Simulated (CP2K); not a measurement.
# AlH2ClO2 (SMILES [OH][Al]([OH])[Cl]) at PM3

Aim: the vertical ionisation energy of AlH2ClO2 at PM3, from 2 runs. 

The calculation is run with CP2K 2026.2.

3 further runs of the same task are left out: 1 that didn't finish, 2 set aside as unsound or not needed.

## (1) The system as given

AlH2ClO2 has 6 atoms, charge 0, and is taken as a singlet. As SMILES, `[OH][Al]([OH])[Cl]`. The shape comes from GFN2-xTB, which is rough for such elements, and wasn't checked as a minimum. This is one conformer, not always the lowest.

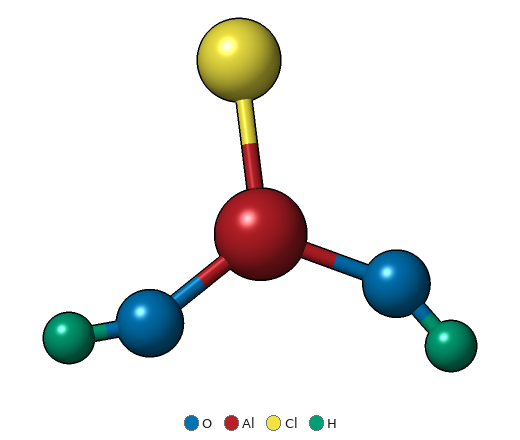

The structure, seen from a chosen angle (oxygen blue, aluminium red, chlorine yellow, hydrogen teal).

## (2) The energy at PM3

File molecule.pdb:

```
HETATM    1 O    MOL A   1      -0.283   1.228  -0.729  1.00  0.00           O
HETATM    2 Al   MOL A   1      -0.153  -0.295  -0.105  1.00  0.00          AL
HETATM    3 O    MOL A   1       0.805  -0.594   1.200  1.00  0.00           O
HETATM    4 Cl   MOL A   1      -1.143  -1.887  -0.879  1.00  0.00          CL
HETATM    5 H    MOL A   1      -0.630   1.844  -1.357  1.00  0.00           H
HETATM    6 H    MOL A   1       1.404  -0.296   1.870  1.00  0.00           H
END
```

File run.inp:

```
&FORCE_EVAL
    METHOD QUICKSTEP
    &DFT
        CHARGE 0
        MULTIPLICITY 1
        &QS
            METHOD PM3
            EPS_DEFAULT 1.0E-10
            &SE
                &COULOMB
                    CUTOFF [angstrom] 50
                    RC_RANGE [angstrom] 0
                &END
                &EXCHANGE
                    CUTOFF [angstrom] 50
                    RC_RANGE [angstrom] 0
                &END
            &END
        &END
        &POISSON
            PERIODIC NONE
            POISSON_SOLVER ANALYTIC
        &END
        &SCF
            SCF_GUESS ATOMIC
            EPS_SCF 1.0E-07
            MAX_SCF 80
            &DIAGONALIZATION
                ALGORITHM STANDARD
            &END
            &MIXING
                METHOD DIRECT_P_MIXING
                ALPHA 0.4
            &END
        &END
        &PRINT
            &MOMENTS
                PERIODIC F
                REFERENCE COM
                MAX_MOMENT 1
            &END
            &MO ON
                ENERGIES T
                OCCUPATION_NUMBERS T
                NDIGITS 6
                &EACH
                    QS_SCF 0
                &END
                ADD_LAST NUMERIC
            &END
            &HIRSHFELD OFF
            &END
        &END
    &END
    &SUBSYS
        &CELL
            ABC [angstrom] 12.5 13.7 13.2
            PERIODIC NONE
        &END
        &TOPOLOGY
            COORD_FILE_NAME molecule.pdb
            COORD_FILE_FORMAT PDB
            CONN_FILE_FORMAT OFF
            &CENTER_COORDINATES
            &END
        &END
    &END
&END

&GLOBAL
    PROJECT run
    RUN_TYPE ENERGY
    PRINT_LEVEL MEDIUM
&END
```

On the command line:

```
$ OMP_NUM_THREADS=1 cp2k.psmp run.inp > run.out
```

The program printed:

```text
CP2K| version string:                                       CP2K version 2026.2
[...]
 GLOBAL| Method name                                                        CP2K
[...]
 GLOBAL| Run type                                                         ENERGY
[...]
                             - Atoms:                                          6
[...]
                             - Spherical basis functions:                     18
[...]
 Number of electrons:                                                         24
[...]
     1 P_Mix/Diag. 0.40E+00    0.0     0.55785276       -32.1768733597 -3.22E+01
[...]
    18 DIIS/Diag.  0.50E-07    0.0     0.00000007       -36.3589130347 -7.11E-14
  *** SCF run converged in    18 steps ***
  Core-core repulsion energy [eV]:                           1152.55683412093458
  Core Hamiltonian energy [eV]:                             -1609.42365023987804
  Two-electron integral energy [eV]:                        -1065.01904614920227
  Electronic energy [eV]:                                   -2141.93317331447906
  Total energy [eV]:                                         -989.37633919354448
  Atomic reference energy [eV]:                               981.27906137485729
  Heat of formation [kcal/mol]:                              -186.72767724040924
[...]
 SE_DIPOLE| Moment [Debye]         -1.16642971      -2.85286898      -0.61296060
 SE_DIPOLE| Derivative [a.u.]       0.00000000       0.00000000       0.00000000
 ENERGY| Total FORCE_EVAL ( QS ) energy [hartree]            -36.358913034669669
[...]
```

Run time: 1.2 s. Hardware: 1 thread of Intel Xeon Platinum 8488C (Sapphire Rapids), shared host; peak memory 0.19 GiB.

## (3) The doublet cation

molecule.pdb is that of step 2.

File job.inp:

```
&GLOBAL
 PROJECT job
 RUN_TYPE ENERGY
 PRINT_LEVEL MEDIUM
&END

&FORCE_EVAL
 METHOD Quickstep
 &DFT
  CHARGE 1
  MULTIPLICITY 2
  UKS T
  &QS
   METHOD PM3
   EPS_DEFAULT 1.0E-10
   &SE
    &COULOMB
     CUTOFF [angstrom] 50
     RC_RANGE [angstrom] 0
    &END
    &EXCHANGE
     CUTOFF [angstrom] 50
     RC_RANGE [angstrom] 0
    &END
   &END
  &END
  &POISSON
   PERIODIC NONE
   POISSON_SOLVER ANALYTIC
  &END
  &SCF
   SCF_GUESS ATOMIC
   EPS_SCF 1.0E-07
   MAX_SCF 40
   &OT ON
    MINIMIZER CG
    PRECONDITIONER FULL_SINGLE_INVERSE
   &END
   &OUTER_SCF
    EPS_SCF 1.0E-07
    MAX_SCF 10
   &END
  &END
  &PRINT
   &MOMENTS
    PERIODIC F
    REFERENCE COM
    MAX_MOMENT 1
   &END
   &MO_CUBES
    NLUMO 3
    NHOMO -1
    WRITE_CUBE F
   &END
   &HIRSHFELD OFF
   &END
  &END
 &END
 &SUBSYS
  &CELL
   ABC [angstrom] 12.5 13.7 13.2
   PERIODIC NONE
  &END
  &TOPOLOGY
   COORD_FILE_NAME molecule.pdb
   COORD_FILE_FORMAT PDB
   CONN_FILE_FORMAT OFF
   &CENTER_COORDINATES
   &END
  &END
 &END
&END
```

On the command line:

```
$ OMP_NUM_THREADS=1 cp2k.psmp job.inp > job.out
```

The program printed:

```text
CP2K| version string:                                       CP2K version 2026.2
[...]
 GLOBAL| Method name                                                        CP2K
[...]
 GLOBAL| Run type                                                         ENERGY
[...]
                             - Atoms:                                          6
[...]
                             - Spherical basis functions:                     18
[...]
 Number of electrons:                                                         12
[...]
     1 OT CG       0.80E-01    0.0     0.27256326       -32.0090704392 -3.20E+01
[...]
     4 OT CG       0.16E+00    0.0     0.00000009       -35.9822467668 -8.81E-13
  *** SCF run converged in     4 steps ***
  Core-core repulsion energy [eV]:                           1152.55683412093458
  Core Hamiltonian energy [eV]:                             -1559.38661024166618
  Two-electron integral energy [eV]:                        -1144.59390534366253
  Electronic energy [eV]:                                   -2131.68356291349755
  Total energy [eV]:                                         -979.12672879256297
  Atomic reference energy [eV]:                               981.27906137485729
  Heat of formation [kcal/mol]:                                49.63397239664397
[...]
 SE_DIPOLE| Moment [Debye]          1.05822625       0.67259500       1.14147243
 SE_DIPOLE| Derivative [a.u.]       0.00000000       0.00000000       0.00000000
 *** WARNING in qs_scf_post_se.F:140 :: Printing of MO cube files not ***
 *** implemented for Semi-Empirical method.                           ***
 ENERGY| Total FORCE_EVAL ( QS ) energy [hartree]            -35.982246766793992
[...]
```

Run time: 4.8 s. Hardware: 1 thread of Intel Xeon Platinum 8488C (Sapphire Rapids), shared host; peak memory 0.19 GiB.

## (4) Summary of results

At PM3:

```
                                          quantity            value
                    singlet AlH2ClO2: total energy     -36.35891 Eh
                   singlet AlH2ClO2: dipole moment           3.14 D
                     singlet AlH2ClO2: HOMO energy        -10.46 eV
               singlet AlH2ClO2: heat of formation  -186.7 kcal/mol
                      doublet cation: total energy     -35.98225 Eh
                 doublet cation: heat of formation    49.6 kcal/mol
vertical ionisation energy (to the doublet cation)        10.250 eV
```

In words: The vertical ionisation energy comes to 10.25 eV (236 kcal/mol).
